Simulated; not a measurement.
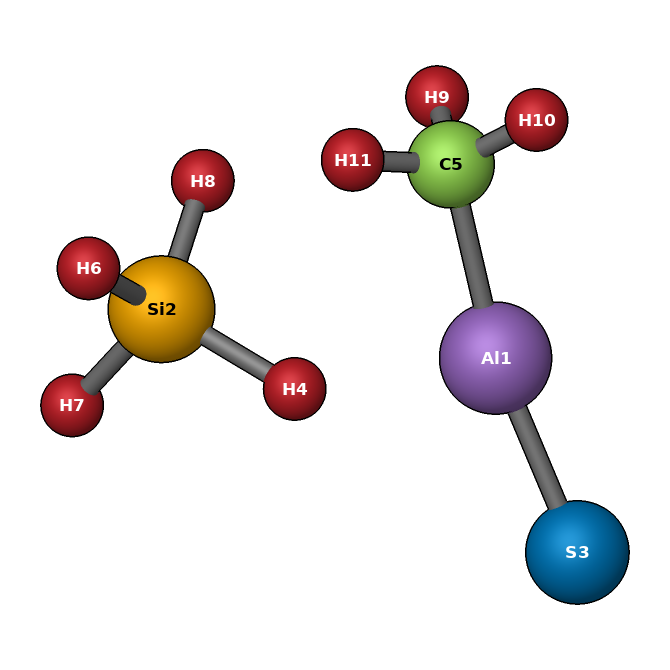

The questions are on Mulliken charges. The geometry was computed by an optimisation with PBE0-D4/def2-TZVP. Method: RKS PBE0-D4/def2-TZVP.

Give the Mulliken charges atom by atom.

| atom | value (e) |
| --- | --- |
| Al1 | 0.30 |
| Si2 | 0.09 |
| S3 | −0.34 |
| H4 | 0.01 |
| C5 | −0.56 |
| H6 | 0.00 |
| H7 | 0.01 |
| H8 | 0.00 |
| H9 | 0.16 |
| H10 | 0.17 |
| H11 | 0.16 |

Mulliken values depend strongly on the basis set and can even reverse the polarity of a bond.

The PBE0-D4/def2-TZVP run behind this (11 atoms in its input) took 37 s of wall time on 4 threads of Arm Neoverse V1. The host was shared, and the program was a development build.
